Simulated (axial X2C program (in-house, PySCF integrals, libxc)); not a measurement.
Relativistic diatomic calculation for RaP

- system: RaP, single determinant with Ω = 3/2. The distance is the PBE0 minimum at charge 0.
- method: expectation values, HF and Kohn-Sham, two-component X2C with atomic mean-field Coulomb and Gaunt terms, Ra dyall-cv3z, P dyall-v3z (cores contracted) (axial X2C program (in-house, PySCF integrals, libxc))

## Key numbers

| quantity | value |
| --- | --- |
| outcome | converged; the levels of theory disagree widely |
| hardware | 1 thread of Arm Neoverse V2, 24 GiB of memory available, shared host |
| wall time | 8.1 s |
| peak memory | 0.45 GiB |

## The input
```
{"zs": [88, 15], "q": 0, "bas": ["dyall-cv3z", "dyall-v3z"], "r0": 2.75, "levels": ["PBE0", "HF", "TPSSh", "BP86", "PBE50"], "nst": 3}
```

The line is the task of a batch: nuclear charges, charge, bases, the levels to run, a first guess of the distance and further settings. This report covers the levels named above. The log is that of the reference distance.

Launched within a batch (the task file carries these settings):
```bash
python <driver script> task.json out
```

## Log
```
two-component X2C + atomic mean field  PBE0
basis functions 225  fitting functions 1230  grid points 5084
iter        total energy     max residual
   1     -25340.564853277     5.21e+00
   2     -25341.269209850     1.38e-01
   3     -25341.292625201     1.26e-01
   4     -25341.298700103     6.12e-02
   5     -25341.306128334     2.54e-02
   6     -25341.306678997     1.35e-02
   7     -25341.307174540     4.45e-03
   8     -25341.307203666     1.56e-03
   9     -25341.307213084     8.19e-04
  10     -25341.307224165     1.01e-03
  11     -25341.307232739     7.73e-04
  12     -25341.307236044     3.27e-04
  13     -25341.307236880     1.13e-04
  14     -25341.307237108     1.33e-04
  15     -25341.307237182     3.37e-05
  16     -25341.307237218     1.83e-05
  17     -25341.307237223     1.59e-05
  18     -25341.307237224     3.43e-06
converged
one-electron -34952.20019258  Coulomb 9860.63981268  exact exchange -115.94926989  xc functional -355.16572456  nuclear repulsion 247.43674049  atomic mean-field constant -26.06860337
```

## Expectation values by level of theory

| quantity | PBE0 | HF | TPSSh | BP86 | PBE50 |
| --- | --- | --- | --- | --- | --- |
| effective field for an electron dipole moment (GV/cm) | 24.7 | 91.0 | 10.9 | 10.2 | 45.5 |
| field gradient at the first nucleus (a.u.) | −0.951 | −3.16 | −1.07 | −1.65 | −0.862 |
| field gradient at the second nucleus (a.u.) | −0.250 | 0.743 | −0.460 | −0.339 | 0.0803 |
| A∥/gI, first nucleus (MHz) | −1640 | −2950 | −653 | −724 | −2720 |
| A∥/gI, second nucleus (MHz) | 116 | 173 | 112 | 113 | 134 |

Each column comes from one determinant, in a basis with contracted cores. The levels disagree widely: the effective field runs from 10.2 to 91.0 GV/cm, A∥/gI at the first nucleus runs from −2950 to −653 MHz, the field gradient at the first nucleus runs from −3.16 to −0.862 a.u. and the field gradient at the second nucleus runs from −0.460 to 0.743 a.u. They may not all have settled in the same state, and these values aren't reliable properties of the molecule.

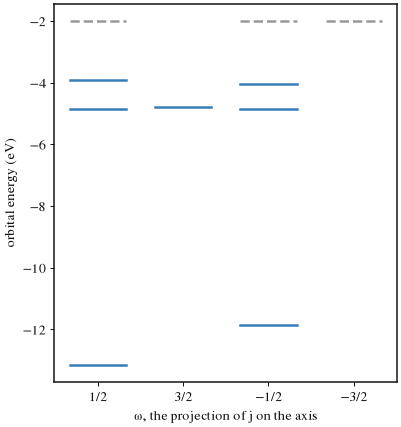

Orbital energies (PBE0) near the frontier at 2.82 Å, filled (solid) and empty (dashed). The highest filled spinor (1/2; 70 % P p, 21 % Ra d) lies at −3.92 eV, the lowest empty one (1/2; 72 % Ra s, 13 % Ra d) at −2.02 eV.
